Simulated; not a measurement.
# Work function of Mo(210)

A slab of Mo(210) between vacuum on both sides (PBE, 20 × 10 k-points in the plane). The curve is the electrostatic potential energy of an electron, averaged over planes parallel to the surface; zero is the Fermi level.

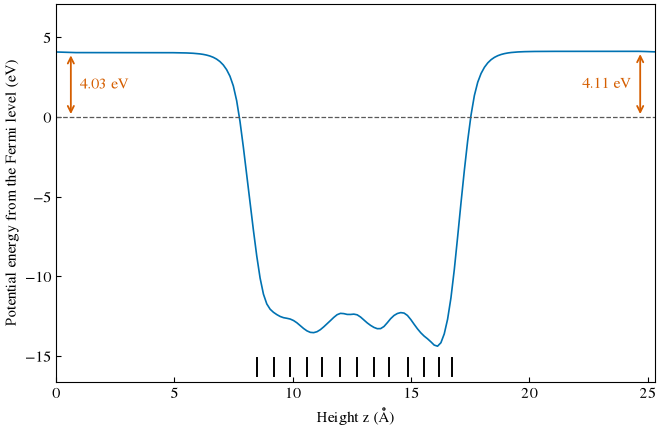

Away from the slab the potential is flat, and its height above the Fermi level is the work function: 4.11 eV on the upper face and 4.03 eV on the lower one. The difference of 0.08 eV is the step that the slab's dipole makes between its two sides. The ticks at the foot mark the 13 atomic layers, 8.2 Å from the first to the last. Near the lower face the layers keep the bulk's spacing, near the upper one they are relaxed. Near the atoms the curve depends on how their cores are smoothed; only its flat parts count here.

Values given without a source come from calculations.

Cost of the run (SCF and DOS, PBE, Mo, 13 atoms, k-mesh 20×10×1, cutoff 420 eV): 1.8 min of wall time on 4 threads of AMD EPYC 9R45 (Zen 5), shared host.
